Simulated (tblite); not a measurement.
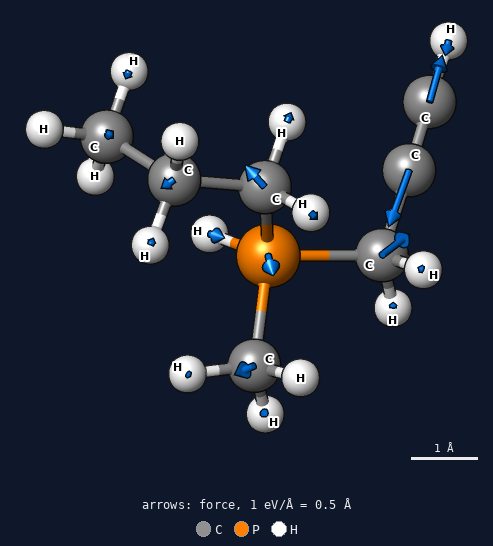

Starting geometry of C$_{7}$H$_{14}$P (charge +1) with the computed forces as blue arrows. The picture is a ball-and-stick view, seen at a tilt.

Computed with GFN2-xTB geometry optimisation, gas phase (tblite 0.8.0). 

### Is this structure relaxed? If not, where do the atoms go?

It isn't relaxed: the largest force vector, on a C atom, is 2.05 eV/Å. The final displacements have little in common with the starting forces (cosine between the two patterns 0.12). After 136 geometry steps the energy has fallen by 6.37 kcal/mol. The atom that moves furthest after the best rigid fit is an H atom (0.50 Å). By element the largest moves are H 0.50 Å, C 0.26 Å, P 0.16 Å. Some distances before and after: C–C 1.484 → 1.452 Å, H–P 1.407 → 1.378 Å, C–P 1.795 → 1.821 Å, C–H 1.065 → 1.051 Å. Among the angles between lasting bonds that change: C–P–H 114.7° → 105.8°, C–P–C 104.0° → 112.4°, C–P–C 102.3° → 110.6°.

Timing: the GFN2-xTB geometry optimisation behind this (22 atoms in its input) took 0.86 s of wall time on one thread of Arm Neoverse V2, with a peak memory of 0.18 GiB. The host was shared with other jobs, which can slow a run.
